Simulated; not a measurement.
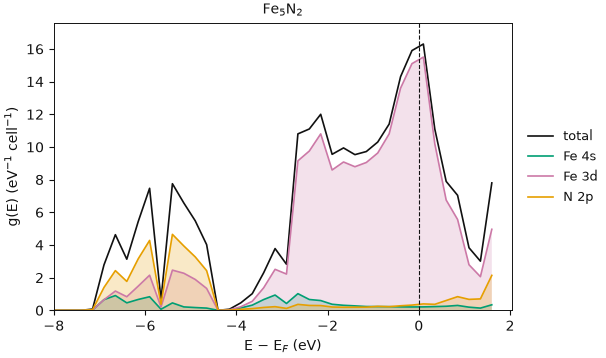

Density of states of Fe5N2 (defect cell), 7 atoms in the cell. Computed with an electronic-structure code: DFT with PBEsol, PAW plane waves, no spin polarisation, 4×5×4 k mesh, 420 eV cutoff. Energies are counted from the Fermi level. The partial curves are projected on Löwdin-orthogonalised atomic shells.

It is a metal. The density of states at the Fermi level is about 16 per eV and cell (mean within 0.25 eV), or 2.3 per atom. By projected weight, the states within 0.3 eV of the Fermi level are Fe 3d almost alone. Over the range shown, the centre of the Fe 3d weight lies 1.2 eV below the Fermi level, and about 70 % of the shell is filled. The tallest peak in the window is at 0.1 eV; by projected weight it is Fe 3d almost alone.

The run has no spin polarisation, so a magnetic state may lie lower. The atoms aren't at rest in this cell (largest force 1.6 eV/Å), so the relaxed material can differ.

Run time: the run behind this (7 atoms in its input) needed 94 s on 2 threads (processor not recorded). The program was a development build.
